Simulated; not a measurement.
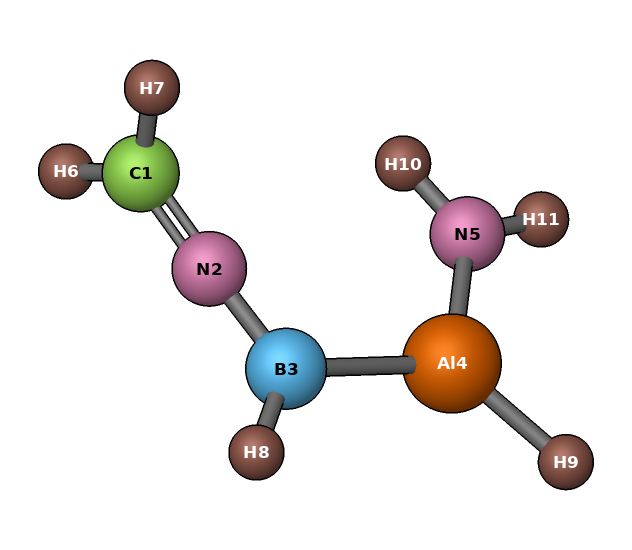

The questions are on Mulliken charges. The geometry was computed by an optimisation with PBE-D4/def2-SVP. No frequency run is at hand to confirm it as a minimum. Method: RKS PBE-D4/def2-SVP.

Which atom carries the highest charge (most positive or least negative)?

Answer. Al4 (0.43 e).

And the lowest?

Answer. N5 (−0.39 e).

List the Mulliken charges.

```
atom  value (e)
  C1      −0.05
  N2       0.09
  B3      −0.33
 Al4       0.43
  N5      −0.39
  H6       0.06
  H7       0.06
  H8       0.01
  H9      −0.14
 H10       0.12
 H11       0.12
```

Mulliken values depend strongly on the basis set and can even reverse the polarity of a bond.

Run time: the run behind this (11 atoms in its input) needed 20 s of wall time on 4 threads (processor not recorded). The program was a development build.
